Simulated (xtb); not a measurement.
# GFN1-xTB run of C3H5BrO (SMILES CO/C=C\Br)

Aim: the electronic atomisation energy of C3H5BrO at GFN1-xTB, from 5 runs. 

The results are computed with xtb 6.7.1.

6 further runs of the same task are left out: 6 set aside as unsound or not needed.

### 1 Starting point

C3H5BrO has 10 atoms, charge 0, and is taken as a singlet. As SMILES, `CO/C=C\Br`. Geometry: relaxed at GFN2-xTB. This is one conformer, not always the lowest.

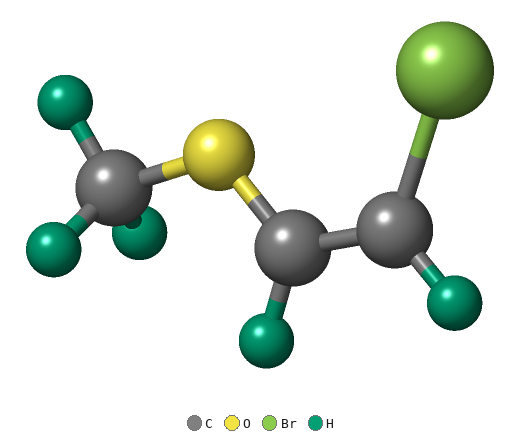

Viewed from a chosen angle; carbon grey, oxygen yellow, bromine green, hydrogen teal.

### 2 Energy and gradient at GFN1-xTB

struc.xyz reads:

```xyz
10
start
C     -1.17349    -0.56216     1.05227
O     -0.58450     0.33340     0.13990
C      0.61789    -0.02195    -0.35587
C      1.28505     0.72924    -1.22280
Br     0.59707     2.37561    -1.84141
H     -2.11758    -0.11227     1.35233
H     -1.36551    -1.53416     0.58655
H     -0.54125    -0.70370     1.93461
H      1.03957    -0.96420    -0.01915
H      2.24276     0.46018    -1.62641
```

On the command line:

```console
xtb struc.xyz --grad --gfn 1 | tee xtb.out
```

Standard output:

```text
* xtb version 6.7.1
[...]
          :  # basis functions                  36          :
[...]
          :  # electrons                        30          :
[...]
          :  Hamiltonian                  GFN1-xTB          :
[...]
          :  net charge                          0          :
          :  unpaired electrons                  0          :
[...]
   *** convergence criteria satisfied after 11 iterations ***
[...]
         ::                     SUMMARY                     ::
         :::::::::::::::::::::::::::::::::::::::::::::::::::::
         :: total energy             -17.580309440008 Eh    ::
         :: gradient norm              0.017928296194 Eh/a0 ::
         :: HOMO-LUMO gap              4.362523891535 eV    ::
         ::.................................................::
         :: SCC energy               -17.743462839591 Eh    ::
         :: -> electrostatic           0.034431378474 Eh    ::
         :: repulsion energy           0.166325715082 Eh    ::
         :: dispersion energy         -0.003172263877 Eh    ::
         :: halogen bond corr.        -0.000000051622 Eh    ::
         :: add. restraining           0.000000000000 Eh    ::
         :: total charge               0.000000000000 e     ::
         :::::::::::::::::::::::::::::::::::::::::::::::::::::
[...]
        15        2.0000           -0.3936766             -10.7125 (HOMO)
        16                         -0.2333568              -6.3500 (LUMO)
[...]
     #   Z sym  total        # sym  WBO       # sym  WBO       # sym  WBO
 ---------------------------------------------------------------------------
     1   6      3.909 --     6      0.984     8      0.981     7      0.981
                             2      0.939
     2   8      2.160 --     3      1.040     1      0.939     4      0.100
     3   6      3.914 --     4      1.823     2      1.040     9      0.955
     4   6      3.952 --     3      1.823     5      1.019    10      0.985
                             2      0.100
     5  35      1.141 --     4      1.019
     6   1      1.015 --     1      0.984
     7   1      1.011 --     1      0.981
     8   1      1.011 --     1      0.981
     9   1      1.003 --     3      0.955
    10   1      1.009 --     4      0.985
 ---------------------------------------------------------------------------
[...]
          | TOTAL ENERGY              -17.580309440008 Eh   |
          | GRADIENT NORM               0.017928296194 Eh/α |
          | HOMO-LUMO GAP               4.362523891535 eV   |
           -------------------------------------------------
[...]
```

Standard error:

```text
normal termination of xtb
```

Wall time 0.022 s (1 thread of Arm Neoverse V2, shared host).

### 3 The Br atom: a single-point energy at GFN1-xTB

struc.tmol reads:

```
$coord
      0.000000000000      0.000000000000      0.000000000000  br
$end
```

Run the same way, it converges to -3.81804 Eh (log not shown).

### 4 The C atom: the energy at GFN1-xTB

input.xyz reads:

```xyz
1

C      0.000000     0.000000     0.000000
```

Run the same way, it converges to -1.73932 Eh (log not shown).

### 5 The H atom: the energy at GFN1-xTB

start.xyz reads:

```xyz
1
H
H      0.00000     0.00000     0.00000
```

Run the same way, it converges to -0.40143 Eh (log not shown).

### 6 The O atom: a single-point energy at GFN1-xTB

.CHRG reads:

```
0
```

.UHF reads:

```
2
```

in.coord reads:

```
$coord angs
     0.0000000     0.0000000     0.0000000  O
$end
```

Run the same way, it converges to -4.35084 Eh (log not shown).

### 7 Results

Level: GFN1-xTB.

| quantity | value |
| --- | --- |
| molecule: total energy | -17.58031 Eh |
| molecule: dipole moment | 3.83 D |
| molecule: HOMO energy | -10.71 eV |
| molecule: LUMO energy | -6.35 eV |
| molecule: HOMO–LUMO gap | 4.36 eV |
| molecule: dispersion energy | -8.33 kJ/mol |
| molecule: largest force on an atom | 0.664 eV/Å |
| Br atom: total energy | -3.81804 Eh |
| Br atom: dipole moment | 0.00 D |
| Br atom: HOMO energy (partly filled) | -12.82 eV |
| Br atom: LUMO energy | -3.35 eV |
| C atom: total energy | -1.73932 Eh |
| C atom: dipole moment | 0.00 D |
| C atom: HOMO energy (partly filled) | -10.05 eV |
| C atom: LUMO energy | -10.05 eV |
| H atom: total energy | -0.40143 Eh |
| H atom: dipole moment | 0.00 D |
| H atom: HOMO energy (partly filled) | -10.92 eV |
| O atom: total energy | -4.35084 Eh |
| O atom: dipole moment | 0.00 D |
| O atom: HOMO energy (partly filled) | -17.89 eV |
| electronic atomisation energy | 59.493 eV |

In words: The method runs without spin polarisation, so open shells lack the exchange term that lowers high spin: such energies come out too high. The largest force (molecule) is 0.66 eV/Å: the shape isn't a stationary point for this species at this level. Taking the molecule apart into free atoms costs 59.49 eV (1372 kcal/mol), before zero-point energy and without spin-orbit coupling. Tight-binding and semi-empirical models aren't fitted to free atoms, so this value can be far from the true one.
